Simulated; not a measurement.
The input:

```
crystal:
  lattice:
    - [-2.2835032779, 2.4617539115, 6.649306206]
    - [2.2835032779, -2.4617539115, 6.649306206]
    - [2.2835032779, 2.4617539115, -6.649306206]
  atoms:
    - { symbol: Sc, position: [0.0, 0.5, 0.5] }
    - { symbol: Ga, position: [0.8783725292, 0.8783725292, 0.0] }
    - { symbol: Ga, position: [0.1216274708, 0.1216274708, 0.0] }
    - { symbol: Ga, position: [0.6871325537, 0.6871325537, 0.0] }
    - { symbol: Ga, position: [0.3128674463, 0.3128674463, 0.0] }
    - { symbol: Ga, position: [0.5, 0.5, 0.0] }
    - { symbol: Co, position: [0.5, 0.0, 0.5], spin: 1.41 }
basis:
  ecutwfc: 420
kpoints:
  mp_grid: { grid: [12, 12, 12] }
  band_path:
    path:
      - [[0.0, 0.0, 0.0], [0.5, 0.5, -0.5], [0.27948429, 0.72051571, -0.27948429]]
      - [[-0.27948429, 0.27948429, 0.27948429], [0.0, 0.0, 0.0], [0.28426704, -0.28426704, 0.28426704]]
      - [[0.71573296, 0.28426704, -0.28426704], [0.5, 0.5, -0.5]]
      - [[0.0, 0.0, 0.0], [0.0, 0.5, 0.0], [0.25, 0.25, 0.25], [0.5, 0.0, 0.0], [0.0, 0.0, 0.0], [0.0, 0.0, 0.5], [0.25, 0.25, 0.25]]
    npoints: 14
hamiltonian:
  xc: pbe
scf:
  occupations: { method: gaussian, width: 0.1 }
  n_extra_bands: 17
output:
  forces: true
  stress: true
  eigenvalues: true
  populations: true
  dos: { projected: true, de: 0.02, nscf_kmesh: { grid: [15, 15, 15] } }
  bader: true
  write_density: true
  write_potential: true
  elf: true
  volumetric_format: npy
magnetization:
  spin_polarized: true
checkpoint:
  read: start.run
  write: ck
  compress: false
  write_wavefunctions: false
  write_every: 100000
```

Run as:
```bash
dft run input.yaml --threads 4 --pin off --max-ram 8192MiB --backend cpu --events-out ev --progress --plain --runs-dir out
```

Predict the main features of the band structure and density of states. The path is Γ–X–F2|Σ0–Γ–Y0|U0–X|Γ–R–W–S–Γ–T–W.

A metal: bands cross the Fermi level along this path. The density of states at the Fermi level is about 5 per eV and cell (mean within 0.25 eV), or 0.72 per atom. By projected weight, the states within 0.3 eV of the Fermi level are Co 3d (35 %), Ga 4p (35 %) and Sc 3d (25 %). At the Fermi level spin up gives about 2 and spin down about 3 states per eV, a polarisation (up − down)/(up + down) of about −0.2.

The structure is an invented one, so it need not be a known or stable phase.

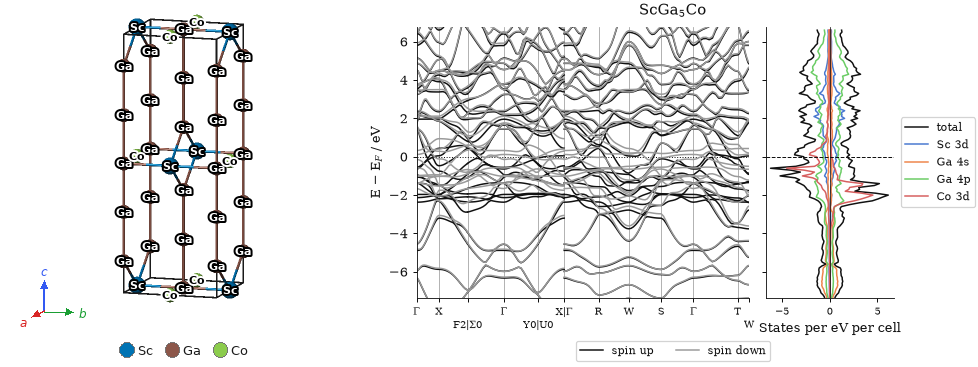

Band structure and density of states, beside the structure. Energies are counted from the Fermi level. The partial curves are projected on Löwdin-orthogonalised atomic shells. Spin-down states are drawn negative.

The run behind this (7 atoms in its input, 2 SCF iterations) took 3.1 min (wall time) on 4 threads of Arm Neoverse V2, with a peak memory of 3.9 GiB. The host was shared, and the program was a development build.
